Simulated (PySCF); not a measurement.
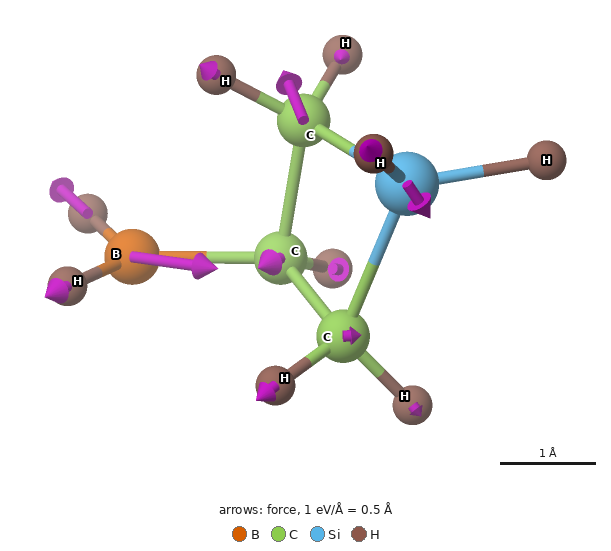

Starting geometry of C3H9BSi with the computed forces as purple arrows. The picture is a ball-and-stick view, seen from a free direction.

The start comes from GFN2-xTB. Its atoms were then displaced at random by about 0.01 Å.

The calculation used PBE0-D3(BJ)/def2-SVP geometry optimisation, gas phase in PySCF. 

**What follows when this structure is relaxed?**

It isn't relaxed: the largest force vector, on the B atom, is 2.16 eV/Å. The final displacements have little in common with the starting forces (cosine between the two patterns 0.18). Over 7 geometry steps the energy falls by 0.275 eV. The largest move after the best rigid fit is that of an H atom, 0.31 Å. Largest moves by element: H 0.31 Å, B 0.25 Å, C 0.15 Å, Si 0.10 Å. Some distances before and after: B–C 2.422 → 2.028 Å, B–H 1.143 → 1.210 Å, B–C 1.572 → 1.531 Å, C–Si 1.859 → 1.900 Å. Among the angles between lasting bonds that change: B–C–C 100.8° → 80.4°, C–C–Si 91.1° → 85.4°, B–C–H 113.8° → 117.7°. Cost: 35 s on 1 thread of Arm Neoverse V2 (shared host).
